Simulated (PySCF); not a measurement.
# CH₆GeN₂: core binding energies at several levels of theory

How much do the core binding energies of CH₆GeN₂ (`C=[N][GeH2][NH2]`) depend on the level of theory, and what does each level cost?

Programs: PySCF 2.14.0, with density-fitted response routines of our own. Each step states its level of theory. These are calculated values for one molecule in the gas phase, unless marked as measured. Atoms are numbered from 0 throughout.

### Step 1. The starting structure

10 atoms, charge 0, multiplicity 1; geometry from: GFN2-xTB. The atoms were then displaced at random by about 0.01 Å, so the start is not that level's minimum.

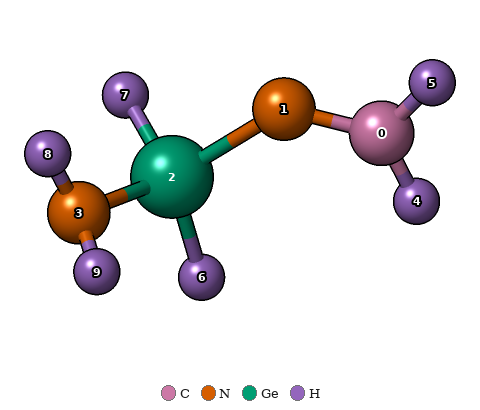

The starting geometry (carbon pink, nitrogen orange, germanium teal, hydrogen purple), atoms numbered.

### Step 2. Geometry optimisation at PBE0-D3(BJ)/def2-SVP

Job settings and geometry (Å):

```
{"job": {"xc": "PBE0", "basis": "def2-SVP", "d3": "d3bj", "grid": 1, "shake": 0.01, "kind": "geom"}, "charge": 0, "multiplicity": 1}
C      2.034680    -0.186230    -0.359270
N      0.817710    -0.128270    -0.742160
Ge    -0.751370    -0.575180     0.133890
N     -1.747870     0.895590     0.282230
H      2.360000    -0.534680     0.597390
H      2.791300     0.191500    -1.041150
H     -0.557880    -1.127450     1.537570
H     -1.414890    -1.510150    -0.785890
H     -2.018650     1.342920    -0.572190
H     -1.462600     1.611010     0.928530
```

On the command line:

```
> OMP_NUM_THREADS=1 python probes_run.py task.json out
```

One launch serves the whole session: the jobs run in the order shown.

The program printed:

```text
step   0  E = -2227.38923306  max force = 0.045033
step   1  E = -2227.39550266  max force = 0.007936
step   2  E = -2227.39574301  max force = 0.008139
step   3  E = -2227.39614514  max force = 0.003638
step   4  E = -2227.39624025  max force = 0.000469
step   5  E = -2227.39626382  max force = 0.000769
step   6  E = -2227.39627527  max force = 0.000288
optimisation converged
```

It took 23 s on 1 thread of Arm Neoverse V2, shared host; peak memory 0.43 GiB.

The steps of the relaxation:

```
step  energy from step 0 (eV)  largest force component (eV/Å)
   0                   0.0000                          2.3157
   1                  -0.1706                          0.4081
   2                  -0.1771                          0.4185
   3                  -0.1881                          0.1871
   4                  -0.1907                          0.0241
   5                  -0.1913                          0.0395
   6                  -0.1916                          0.0148
```

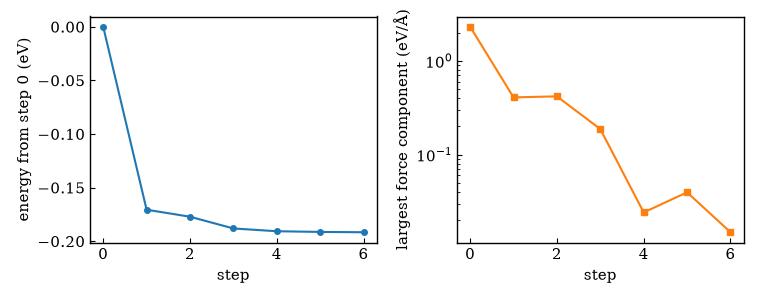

Energy and force, step by step.

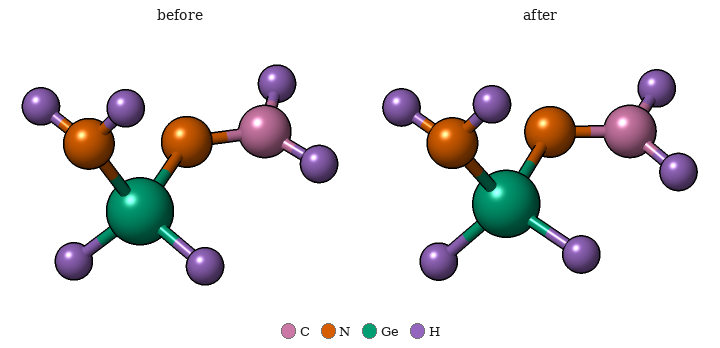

The geometry before (left) and after (right).

Close pairs (by a distance rule), those that changed most:

```
  bond  before (Å)  after (Å)  change (Å)
Ge2–H7       1.470      1.534      +0.065
 C0–H4       1.069      1.114      +0.046
Ge2–N3       1.783      1.825      +0.043
Ge2–H6       1.521      1.548      +0.027
 C0–H5       1.086      1.108      +0.021
N1–Ge2       1.852      1.870      +0.018
 N3–H8       1.002      1.017      +0.015
 C0–N1       1.277      1.262      -0.015
```

The end geometry stands in the next job.

```
                         at the end point                 value
  point group (found at 0.08 Å tolerance)                    C1
rotational constants (GHz, main isotopes)  11.910, 3.028, 2.687
                        dipole moment (D)                  1.25
```

### Step 3. Core-electron binding energies: SCAN, X2C

Job settings and geometry (Å):

```
{"job": {"kind": "xps"}, "charge": 0, "multiplicity": 1}
C      1.982009    -0.192326    -0.325136
N      0.853370    -0.042232    -0.869702
Ge    -0.698235    -0.521429     0.058015
N     -1.817627     0.900196     0.299318
H      2.147385    -0.611600     0.694098
H      2.906242     0.102176    -0.859619
H     -0.305809    -1.059882     1.454771
H     -1.431030    -1.551452    -0.811832
H     -2.140216     1.329398    -0.564286
H     -1.446079     1.630630     0.901071
```

Level: delta-SCF UKS SCAN, pcX-2 on the ionised atom, pcseg-1 elsewhere, spin-free X2C.

The program printed:

```text
ground state, core basis on atom 0 (C), 130 functions
  cycle   1  E = -2245.07085325  |g| = 5.62e-01
  cycle   2  E = -2244.87885717  |g| = 1.03e+00
  cycle   3  E = -2245.13471241  |g| = 1.81e-01
  cycle   4  E = -2245.14152656  |g| = 6.81e-02
  cycle   5  E = -2245.14257155  |g| = 2.18e-02
  cycle   6  E = -2245.14268194  |g| = 7.13e-03
  cycle   7  E = -2245.14269643  |g| = 1.32e-03
  cycle   8  E = -2245.14269674  |g| = 3.69e-04
  E(ground) = -2245.28254303 Eh
hole in C 1s of atom 0
  cycle   1  E = -2233.84594710  |g| = 1.50e+00
  cycle   2  E = -2231.53927962  |g| = 2.26e+00
  cycle   3  E = -2233.81122276  |g| = 1.07e+00
  cycle   4  E = -2234.32683252  |g| = 4.41e-01
  cycle   5  E = -2234.37311653  |g| = 3.18e-01
  cycle   6  E = -2234.41417313  |g| = 8.98e-02
  cycle   7  E = -2234.41901269  |g| = 1.27e-02
  cycle   8  E = -2234.41918532  |g| = 1.02e-02
  cycle   9  E = -2234.41929755  |g| = 5.99e-03
  cycle  10  E = -2234.41938146  |g| = 4.45e-03
  cycle  11  E = -2234.41942496  |g| = 2.04e-03
  cycle  12  E = -2234.41943365  |g| = 6.85e-04
  cycle  13  E = -2234.41943454  |g| = 2.71e-04
  E(ion) = -2234.55795153 Eh   <S^2> = 0.8418   hole on atom = 1.000   binding energy = 291.831 eV
ground state, core basis on atom 1 (N), 130 functions
  cycle   1  E = -2245.15640277  |g| = 7.49e-02
  cycle   2  E = -2245.15608837  |g| = 4.41e-02
  cycle   3  E = -2245.15562193  |g| = 6.30e-02
  cycle   4  E = -2245.15651697  |g| = 8.02e-03
  cycle   5  E = -2245.15653322  |g| = 1.71e-03
  cycle   6  E = -2245.15653304  |g| = 4.07e-04
  E(ground) = -2245.29497110 Eh
hole in N 1s of atom 1
  cycle   1  E = -2229.57827496  |g| = 1.86e+00
  cycle   2  E = -2227.02786147  |g| = 2.51e+00
  cycle   3  E = -2229.61429891  |g| = 1.14e+00
  cycle   4  E = -2230.25642971  |g| = 3.38e-01
  cycle   5  E = -2230.29152032  |g| = 1.62e-01
  cycle   6  E = -2230.30160950  |g| = 4.20e-02
  cycle   7  E = -2230.30278428  |g| = 9.22e-03
  cycle   8  E = -2230.30285660  |g| = 4.13e-03
  cycle   9  E = -2230.30288170  |g| = 2.17e-03
  cycle  10  E = -2230.30288888  |g| = 1.55e-03
  cycle  11  E = -2230.30288921  |g| = 6.28e-04
  cycle  12  E = -2230.30288861  |g| = 1.39e-04
  E(ion) = -2230.44039291 Eh   <S^2> = 0.7920   hole on atom = 1.000   binding energy = 404.214 eV
ground state, core basis on atom 3 (N), 130 functions
  cycle   1  E = -2245.15668136  |g| = 7.46e-02
  cycle   2  E = -2245.15670253  |g| = 2.07e-02
  cycle   3  E = -2245.15663294  |g| = 2.73e-02
  cycle   4  E = -2245.15678940  |g| = 7.29e-03
  cycle   5  E = -2245.15679981  |g| = 2.22e-03
  cycle   6  E = -2245.15680058  |g| = 4.69e-04
  E(ground) = -2245.29479941 Eh
hole in N 1s of atom 3
  cycle   1  E = -2229.58241287  |g| = 1.86e+00
  cycle   2  E = -2227.33568678  |g| = 2.44e+00
  cycle   3  E = -2229.85855820  |g| = 9.24e-01
  cycle   4  E = -2230.14348813  |g| = 5.38e-01
  cycle   5  E = -2230.24293820  |g| = 3.02e-01
  cycle   6  E = -2230.28748110  |g| = 6.39e-02
  cycle   7  E = -2230.28965527  |g| = 1.75e-02
  cycle   8  E = -2230.28982166  |g| = 4.66e-03
  cycle   9  E = -2230.28983280  |g| = 1.94e-03
  cycle  10  E = -2230.28983271  |g| = 4.20e-04
  E(ion) = -2230.42721973 Eh   <S^2> = 0.7654   hole on atom = 1.000   binding energy = 404.567 eV
```

Run time: 12 s. Hardware: 1 thread of Arm Neoverse V2, shared host; peak memory 0.43 GiB.

The holes in one table. −ε is the ground-state orbital energy:

```
     hole  stands for                 environment  ΔSCF (eV)  −ε (eV)   ⟨S²⟩
C1s on C0          C0                  C=N carbon     291.83    275.0  0.842
N1s on N1          N1              imine nitrogen     404.21    385.7  0.792
N1s on N3          N3  nitrogen bonded to Ge, 2 H     404.57    385.6  0.765
```

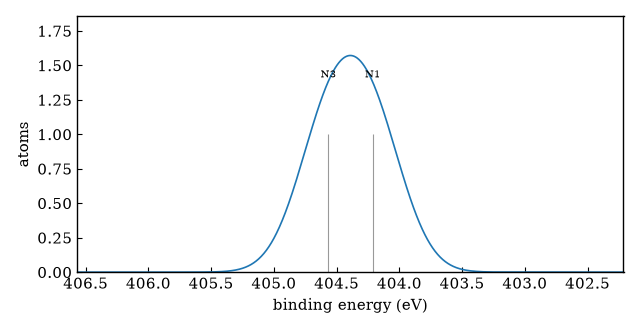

The N1s photoelectron lines, weighted by the number of atoms. Lines are broadened to a width of 0.60 eV (Gaussian).

### Step 4. Core-electron binding energies: B3LYP, X2C

The job, as its differences from that of step 3:

```diff
@@ -1,2 +1,2 @@
-{"job": {"kind": "xps"}, "charge": 0, "multiplicity": 1}
+{"job": {"kind": "xps", "xc": "B3LYP"}, "charge": 0, "multiplicity": 1}
 C      1.982009    -0.192326    -0.325136
```

Method: delta-SCF UKS B3LYP, pcX-2 on the ionised atom, pcseg-1 elsewhere, spin-free X2C.

The program printed:

```text
ground state, core basis on atom 0 (C), 130 functions
  cycle   1  E = -2245.24927916  |g| = 5.08e-01
  cycle   2  E = -2245.13197325  |g| = 8.73e-01
  cycle   3  E = -2245.30554996  |g| = 1.21e-01
  cycle   4  E = -2245.30828543  |g| = 5.23e-02
  cycle   5  E = -2245.30886605  |g| = 1.30e-02
  cycle   6  E = -2245.30890314  |g| = 3.38e-03
  cycle   7  E = -2245.30890471  |g| = 4.56e-04
  E(ground) = -2245.31273989 Eh
hole in C 1s of atom 0
  cycle   1  E = -2234.01633569  |g| = 1.50e+00
  cycle   2  E = -2231.85906668  |g| = 2.22e+00
  cycle   3  E = -2234.05642783  |g| = 1.01e+00
  cycle   4  E = -2234.50946864  |g| = 3.75e-01
  cycle   5  E = -2234.55120138  |g| = 2.45e-01
  cycle   6  E = -2234.57516066  |g| = 6.30e-02
  cycle   7  E = -2234.57699272  |g| = 2.11e-02
  cycle   8  E = -2234.57727420  |g| = 4.59e-03
  cycle   9  E = -2234.57730688  |g| = 2.57e-03
  cycle  10  E = -2234.57732083  |g| = 1.34e-03
  cycle  11  E = -2234.57733162  |g| = 4.95e-04
  E(ion) = -2234.58120459 Eh   <S^2> = 0.7815   hole on atom = 1.000   binding energy = 292.020 eV
ground state, core basis on atom 1 (N), 130 functions
  cycle   1  E = -2245.32101867  |g| = 5.69e-02
  cycle   2  E = -2245.32046339  |g| = 5.77e-02
  cycle   3  E = -2245.32090333  |g| = 3.58e-02
  cycle   4  E = -2245.32117650  |g| = 1.64e-03
  cycle   5  E = -2245.32117960  |g| = 3.31e-04
  E(ground) = -2245.32506582 Eh
hole in N 1s of atom 1
  cycle   1  E = -2229.75173719  |g| = 1.87e+00
  cycle   2  E = -2227.31310062  |g| = 2.50e+00
  cycle   3  E = -2229.88339261  |g| = 1.07e+00
  cycle   4  E = -2230.42921020  |g| = 3.05e-01
  cycle   5  E = -2230.46130880  |g| = 1.25e-01
  cycle   6  E = -2230.46753928  |g| = 2.86e-02
  cycle   7  E = -2230.46795411  |g| = 1.01e-02
  cycle   8  E = -2230.46801129  |g| = 3.37e-03
  cycle   9  E = -2230.46802326  |g| = 1.55e-03
  cycle  10  E = -2230.46802868  |g| = 6.35e-04
  cycle  11  E = -2230.46802784  |g| = 1.36e-04
  E(ion) = -2230.47190803 Eh   <S^2> = 0.7712   hole on atom = 1.000   binding energy = 404.175 eV
ground state, core basis on atom 3 (N), 130 functions
  cycle   1  E = -2245.32181829  |g| = 5.70e-02
  cycle   2  E = -2245.32154537  |g| = 4.45e-02
  cycle   3  E = -2245.32167654  |g| = 3.65e-02
  cycle   4  E = -2245.32196508  |g| = 5.92e-03
  cycle   5  E = -2245.32197052  |g| = 1.46e-03
  cycle   6  E = -2245.32197489  |g| = 2.40e-04
  E(ground) = -2245.32568389 Eh
hole in N 1s of atom 3
  cycle   1  E = -2229.75824404  |g| = 1.87e+00
  cycle   2  E = -2229.25469305  |g| = 2.01e+00
  cycle   3  E = -2230.42384728  |g| = 3.00e-01
  cycle   4  E = -2230.44833916  |g| = 1.25e-01
  cycle   5  E = -2230.45506034  |g| = 5.06e-02
  cycle   6  E = -2230.45603322  |g| = 1.87e-02
  cycle   7  E = -2230.45620603  |g| = 2.70e-03
  cycle   8  E = -2230.45621095  |g| = 6.49e-04
  cycle   9  E = -2230.45621142  |g| = 2.05e-04
  E(ion) = -2230.45999423 Eh   <S^2> = 0.7590   hole on atom = 1.000   binding energy = 404.516 eV
```

It took 15 s on 1 thread of Arm Neoverse V2, shared host; peak memory 0.49 GiB.

Binding energies by hole, beside the orbital energy of the ground state; the difference holds orbital relaxation and, for a density functional, its self-interaction error:

```
     hole  stands for                 environment  ΔSCF (eV)  −ε (eV)   ⟨S²⟩
C1s on C0          C0                  C=N carbon     292.02    278.4  0.781
N1s on N1          N1              imine nitrogen     404.18    389.5  0.771
N1s on N3          N3  nitrogen bonded to Ge, 2 H     404.52    389.4  0.759
```

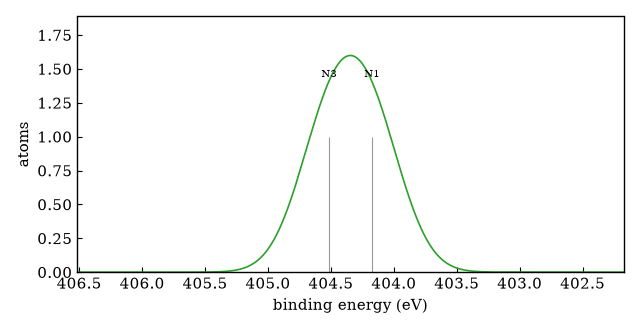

The N1s photoelectron lines, weighted by the number of atoms. Lines are broadened to a width of 0.60 eV (Gaussian).

### Step 5. Core-electron binding energies: PBE0, X2C

The job, as its differences from that of step 4:

```diff
@@ -1,2 +1,2 @@
-{"job": {"kind": "xps", "xc": "B3LYP"}, "charge": 0, "multiplicity": 1}
+{"job": {"kind": "xps", "xc": "PBE0"}, "charge": 0, "multiplicity": 1}
 C      1.982009    -0.192326    -0.325136
```

Method: delta-SCF UKS PBE0, pcX-2 on the ionised atom, pcseg-1 elsewhere, spin-free X2C.

The program printed:

```text
ground state, core basis on atom 0 (C), 130 functions
  cycle   1  E = -2244.76111330  |g| = 4.50e-01
  cycle   2  E = -2244.69181578  |g| = 7.11e-01
  cycle   3  E = -2244.80601707  |g| = 9.80e-02
  cycle   4  E = -2244.80776580  |g| = 4.47e-02
  cycle   5  E = -2244.80819572  |g| = 9.33e-03
  cycle   6  E = -2244.80821596  |g| = 2.67e-03
  cycle   7  E = -2244.80821857  |g| = 3.98e-04
  E(ground) = -2244.81133079 Eh
hole in C 1s of atom 0
  cycle   1  E = -2233.53720877  |g| = 1.50e+00
  cycle   2  E = -2231.55180486  |g| = 2.12e+00
  cycle   3  E = -2233.60628641  |g| = 9.82e-01
  cycle   4  E = -2234.03826917  |g| = 3.41e-01
  cycle   5  E = -2234.07552135  |g| = 2.23e-01
  cycle   6  E = -2234.09585309  |g| = 5.33e-02
  cycle   7  E = -2234.09713847  |g| = 2.04e-02
  cycle   8  E = -2234.09741236  |g| = 5.10e-03
  cycle   9  E = -2234.09746983  |g| = 3.16e-03
  cycle  10  E = -2234.09750518  |g| = 1.87e-03
  cycle  11  E = -2234.09752395  |g| = 5.52e-04
  cycle  12  E = -2234.09752395  |g| = 2.43e-04
  E(ion) = -2234.10066468 Eh   <S^2> = 0.7961   hole on atom = 1.000   binding energy = 291.452 eV
ground state, core basis on atom 1 (N), 130 functions
  cycle   1  E = -2244.82106434  |g| = 7.59e-02
  cycle   2  E = -2244.82057290  |g| = 5.56e-02
  cycle   3  E = -2244.82071644  |g| = 4.96e-02
  cycle   4  E = -2244.82124580  |g| = 1.69e-03
  cycle   5  E = -2244.82124709  |g| = 4.05e-04
  E(ground) = -2244.82439265 Eh
hole in N 1s of atom 1
  cycle   1  E = -2229.26699368  |g| = 1.87e+00
  cycle   2  E = -2227.01994058  |g| = 2.40e+00
  cycle   3  E = -2229.44023129  |g| = 1.03e+00
  cycle   4  E = -2229.95131562  |g| = 2.77e-01
  cycle   5  E = -2229.97957672  |g| = 1.11e-01
  cycle   6  E = -2229.98470320  |g| = 2.40e-02
  cycle   7  E = -2229.98501655  |g| = 8.41e-03
  cycle   8  E = -2229.98506410  |g| = 3.65e-03
  cycle   9  E = -2229.98508671  |g| = 2.04e-03
  cycle  10  E = -2229.98509711  |g| = 7.85e-04
  cycle  11  E = -2229.98509863  |g| = 1.46e-04
  E(ion) = -2229.98821824 Eh   <S^2> = 0.7786   hole on atom = 1.000   binding energy = 403.713 eV
ground state, core basis on atom 3 (N), 130 functions
  cycle   1  E = -2244.82134404  |g| = 7.84e-02
  cycle   2  E = -2244.82093614  |g| = 5.52e-02
  cycle   3  E = -2244.82112682  |g| = 4.63e-02
  cycle   4  E = -2244.82159660  |g| = 6.57e-03
  cycle   5  E = -2244.82160644  |g| = 1.25e-03
  cycle   6  E = -2244.82160806  |g| = 2.72e-04
  E(ground) = -2244.82460265 Eh
hole in N 1s of atom 3
  cycle   1  E = -2229.27404113  |g| = 1.87e+00
  cycle   2  E = -2228.92495527  |g| = 1.88e+00
  cycle   3  E = -2229.94743109  |g| = 2.73e-01
  cycle   4  E = -2229.96996743  |g| = 8.58e-02
  cycle   5  E = -2229.97307720  |g| = 3.69e-02
  cycle   6  E = -2229.97361894  |g| = 1.35e-02
  cycle   7  E = -2229.97370443  |g| = 2.66e-03
  cycle   8  E = -2229.97371019  |g| = 6.86e-04
  cycle   9  E = -2229.97371089  |g| = 1.78e-04
  E(ion) = -2229.97676023 Eh   <S^2> = 0.7611   hole on atom = 1.000   binding energy = 404.030 eV
```

Run time: 15 s. Hardware: 1 thread of Arm Neoverse V2, shared host; peak memory 0.5 GiB.

The holes in one table. −ε is the ground-state orbital energy:

```
     hole  stands for                 environment  ΔSCF (eV)  −ε (eV)   ⟨S²⟩
C1s on C0          C0                  C=N carbon     291.45    279.7  0.796
N1s on N1          N1              imine nitrogen     403.71    391.4  0.779
N1s on N3          N3  nitrogen bonded to Ge, 2 H     404.03    391.2  0.761
```

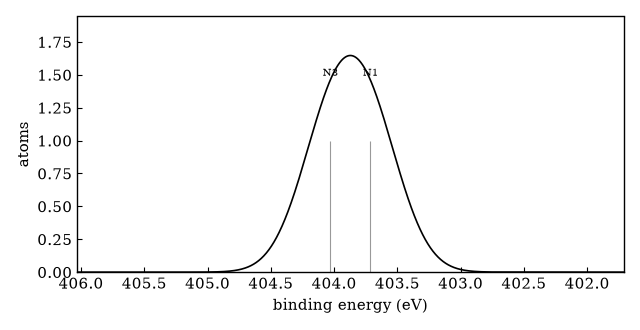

The N1s photoelectron lines, weighted by the number of atoms. Lines are broadened to a width of 0.60 eV (Gaussian).

### Step 6. X-ray photoelectron lines: PBE, X2C

The job, as its differences from that of step 5:

```diff
@@ -1,2 +1,2 @@
-{"job": {"kind": "xps", "xc": "PBE0"}, "charge": 0, "multiplicity": 1}
+{"job": {"kind": "xps", "xc": "PBE"}, "charge": 0, "multiplicity": 1}
 C      1.982009    -0.192326    -0.325136
```

Level: delta-SCF UKS PBE, pcX-2 on the ionised atom, pcseg-1 elsewhere, spin-free X2C.

The program printed:

```text
ground state, core basis on atom 0 (C), 130 functions
  cycle   1  E = -2244.68304895  |g| = 5.63e-01
  cycle   2  E = -2244.41154412  |g| = 1.19e+00
  cycle   3  E = -2244.74652336  |g| = 2.11e-01
  cycle   4  E = -2244.75569885  |g| = 8.37e-02
  cycle   5  E = -2244.75716072  |g| = 3.10e-02
  cycle   6  E = -2244.75738772  |g| = 7.39e-03
  cycle   7  E = -2244.75740146  |g| = 9.30e-04
  cycle   8  E = -2244.75739894  |g| = 1.83e-04
  E(ground) = -2244.76169329 Eh
hole in C 1s of atom 0
  cycle   1  E = -2233.50283823  |g| = 1.51e+00
  cycle   2  E = -2230.84296776  |g| = 2.45e+00
  cycle   3  E = -2233.38946600  |g| = 1.15e+00
  cycle   4  E = -2233.94250633  |g| = 5.29e-01
  cycle   5  E = -2234.00244233  |g| = 3.70e-01
  cycle   6  E = -2234.05929587  |g| = 1.14e-01
  cycle   7  E = -2234.06661818  |g| = 1.42e-02
  cycle   8  E = -2234.06672165  |g| = 9.29e-03
  cycle   9  E = -2234.06678274  |g| = 3.71e-03
  cycle  10  E = -2234.06678949  |g| = 2.41e-03
  cycle  11  E = -2234.06679540  |g| = 4.05e-04
  E(ion) = -2234.07111186 Eh   <S^2> = 0.7926   hole on atom = 1.000   binding energy = 290.906 eV
ground state, core basis on atom 1 (N), 130 functions
  cycle   1  E = -2244.76954151  |g| = 9.49e-02
  cycle   2  E = -2244.76737240  |g| = 1.04e-01
  cycle   3  E = -2244.76785776  |g| = 9.38e-02
  cycle   4  E = -2244.76981785  |g| = 3.38e-03
  cycle   5  E = -2244.76982183  |g| = 1.14e-03
  cycle   6  E = -2244.76982087  |g| = 4.21e-04
  E(ground) = -2244.77415791 Eh
hole in N 1s of atom 1
  cycle   1  E = -2229.22827157  |g| = 1.88e+00
  cycle   2  E = -2226.28927815  |g| = 2.73e+00
  cycle   3  E = -2229.19647721  |g| = 1.20e+00
  cycle   4  E = -2229.88136900  |g| = 4.06e-01
  cycle   5  E = -2229.92815082  |g| = 2.03e-01
  cycle   6  E = -2229.94129233  |g| = 7.57e-02
  cycle   7  E = -2229.94566455  |g| = 8.57e-03
  cycle   8  E = -2229.94570272  |g| = 2.56e-03
  cycle   9  E = -2229.94570772  |g| = 1.50e-03
  cycle  10  E = -2229.94571041  |g| = 9.18e-04
  cycle  11  E = -2229.94570992  |g| = 2.81e-04
  E(ion) = -2229.95001577 Eh   <S^2> = 0.7699   hole on atom = 1.000   binding energy = 403.385 eV
ground state, core basis on atom 3 (N), 130 functions
  cycle   1  E = -2244.77030968  |g| = 9.48e-02
  cycle   2  E = -2244.76915214  |g| = 7.96e-02
  cycle   3  E = -2244.76858868  |g| = 9.28e-02
  cycle   4  E = -2244.77049466  |g| = 1.74e-02
  cycle   5  E = -2244.77057094  |g| = 3.60e-03
  cycle   6  E = -2244.77057409  |g| = 7.97e-04
  cycle   7  E = -2244.77057380  |g| = 1.54e-04
  E(ground) = -2244.77471846 Eh
hole in N 1s of atom 3
  cycle   1  E = -2229.23280970  |g| = 1.88e+00
  cycle   2  E = -2226.59064476  |g| = 2.67e+00
  cycle   3  E = -2229.45300306  |g| = 9.76e-01
  cycle   4  E = -2229.71779157  |g| = 6.59e-01
  cycle   5  E = -2229.86030169  |g| = 3.83e-01
  cycle   6  E = -2229.92994630  |g| = 8.66e-02
  cycle   7  E = -2229.93379659  |g| = 2.28e-02
  cycle   8  E = -2229.93405278  |g| = 4.84e-03
  cycle   9  E = -2229.93407041  |g| = 1.13e-03
  cycle  10  E = -2229.93406928  |g| = 2.49e-04
  E(ion) = -2229.93828423 Eh   <S^2> = 0.7589   hole on atom = 1.000   binding energy = 403.720 eV
```

It took 7.4 s on 1 thread of Arm Neoverse V2, shared host; peak memory 0.5 GiB.

Binding energies by hole, beside the orbital energy of the ground state; the difference holds orbital relaxation and, for a density functional, its self-interaction error:

```
     hole  stands for                 environment  ΔSCF (eV)  −ε (eV)   ⟨S²⟩
C1s on C0          C0                  C=N carbon     290.91    270.4  0.793
N1s on N1          N1              imine nitrogen     403.39    380.5  0.770
N1s on N3          N3  nitrogen bonded to Ge, 2 H     403.72    380.4  0.759
```

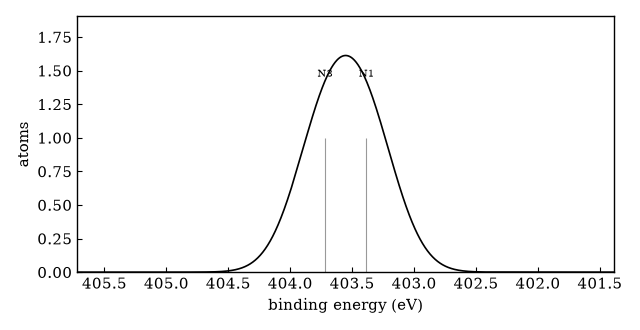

The N1s photoelectron lines, weighted by the number of atoms. Lines are broadened to a width of 0.60 eV (Gaussian).

(Part 1 of 2 ends here.)
